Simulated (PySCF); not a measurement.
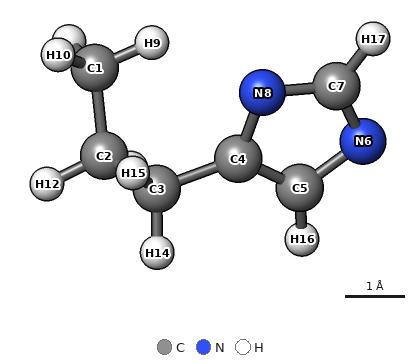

The input geometry (ball-and-stick view, seen at a tilt; atoms are numbered from 1 in the order of the input).

NMR shielding calculation, with input and output: C6H9N2 (charge −1)

- system: C6H9N2, charge −1, SMILES CCCc1c[n-]cn1
- method: GIAO BP86/def2-SVP NMR shielding, non-relativistic, gas phase (PySCF 2.14.0)

Some settings of this run were made unusual or wrong on purpose. The geometry comes from this level: GFN2-xTB. Figures and captions count atoms from 1; the log counts them from 0 in places.

### The input
```
{"job": {"kind": "nmr", "xc": "BP86", "basis": "def2-SVP", "pop": false, "grid": 0, "scf": {"max_cycle": 92}}, "charge": -1, "multiplicity": 1}
C     -1.867621     0.813998    -0.374569
C     -1.514794    -0.662153    -0.252593
C     -0.406905    -0.871714     0.790044
C      0.880911    -0.235141     0.368124
C      1.897429    -0.761368    -0.399757
N      2.870968     0.172712    -0.567360
C      2.390279     1.219175     0.104921
N      1.204614     1.052813     0.689985
H     -0.944419     1.385388    -0.440473
H     -2.411052     1.150008     0.507636
H     -2.479177     1.008558    -1.256401
H     -2.407206    -1.242960     0.017497
H     -1.155135    -1.030835    -1.217125
H     -0.252739    -1.948959     0.934010
H     -0.730582    -0.440520     1.742923
H      1.983649    -1.750585    -0.831245
H      2.934784     2.153612     0.174471
```

The first line tells a small driver script what to run in PySCF; the rest is the geometry in Å.

Machine: 1 CPU thread, shared host.

Command:
```bash
OMP_NUM_THREADS=1 python <driver script> task.json out
```

### What the program printed
```
final grid: 14224 points
cycle   1  E = -343.1186516247  dE =  9.112e-01  |g| = 7.002e-01  |ddm| = 4.544e+00
cycle   2  E = -342.9301363187  dE =  1.885e-01  |g| = 1.125e+00  |ddm| = 3.414e+00
cycle   3  E = -343.2660587411  dE = -3.359e-01  |g| = 1.434e-01  |ddm| = 2.228e+00
cycle   4  E = -343.2695471586  dE = -3.488e-03  |g| = 7.700e-02  |ddm| = 2.181e-01
cycle   5  E = -343.2707018831  dE = -1.155e-03  |g| = 3.237e-02  |ddm| = 1.068e-01
cycle   6  E = -343.2709208793  dE = -2.190e-04  |g| = 1.195e-02  |ddm| = 4.580e-02
cycle   7  E = -343.2709527649  dE = -3.189e-05  |g| = 2.155e-03  |ddm| = 1.527e-02
cycle   8  E = -343.2709537869  dE = -1.022e-06  |g| = 7.741e-04  |ddm| = 3.567e-03
cycle   9  E = -343.2709539267  dE = -1.398e-07  |g| = 2.857e-04  |ddm| = 1.298e-03
cycle  10  E = -343.2709539473  dE = -2.067e-08  |g| = 7.426e-05  |ddm| = 4.140e-04
cycle  11  E = -343.2709539485  dE = -1.204e-09  |g| = 2.907e-05  |ddm| = 1.512e-04
cycle  12  E = -343.2709539488  dE = -2.167e-10  |g| = 8.461e-06  |ddm| = 5.755e-05
converged SCF energy = -343.2709539488

GIAO shielding tensors (ppm)
atom      isotropic    diamagn.    paramagn.     s11        s22        s33       span
  0 C      178.159     247.150     -68.991    165.584    180.652    188.240     22.656
  1 C      159.560     246.936     -87.376    145.644    157.991    175.047     29.403
  2 C      156.419     251.830     -95.411    151.321    154.270    163.665     12.343
  3 C       62.141     254.796    -192.655     -2.738     56.894    132.266    135.004
  4 C       78.282     257.245    -178.963      8.628     94.731    131.486    122.859
  5 N       -0.367     332.753    -333.119   -165.817    -60.608    225.325    391.143
  6 C       59.028     260.297    -201.269     -9.154     79.597    106.642    115.796
  7 N        1.343     326.232    -324.889   -139.451    -64.517    207.997    347.448
  8 H       28.828      33.059      -4.230     21.658     29.786     35.040     13.382
  9 H       31.509      31.158       0.351     28.457     28.802     37.269      8.812
 10 H       31.613      29.960       1.654     27.205     29.252     38.383     11.179
 11 H       30.203      29.919       0.284     26.060     28.661     35.888      9.828
 12 H       30.635      33.577      -2.941     26.479     29.940     35.487      9.008
 13 H       28.984      31.507      -2.523     24.456     28.583     33.913      9.457
 14 H       29.516      32.617      -3.101     26.552     28.317     33.680      7.128
 15 H       25.486      35.925     -10.439     23.603     24.289     28.565      4.962
 16 H       25.303      32.791      -7.488     22.172     26.262     27.477      5.306
```

### What the run reported

| quantity | value |
| --- | --- |
| outcome | converged |
| total energy | −343.270954 hartree |
| HOMO | 0.52 eV |
| LUMO | 4.69 eV |
| isotropic shielding, C | 59.0 to 178.2 ppm |
| isotropic shielding, N | −0.4 to 1.3 ppm |
| isotropic shielding, H | 25.3 to 31.6 ppm |
| wall time | 12 s |
| peak memory | 0.71 GiB |

Some settings of this run were drawn to be unusual or wrong; see grid = 0. It converged; results that depend on the unusual settings are not reference values. The highest filled orbital lies above zero: either the extra electron isn't bound at this level, or the self-interaction error of the functional lifts the level.

Hardware: one thread of Arm Neoverse V2. The machine was shared with other jobs.
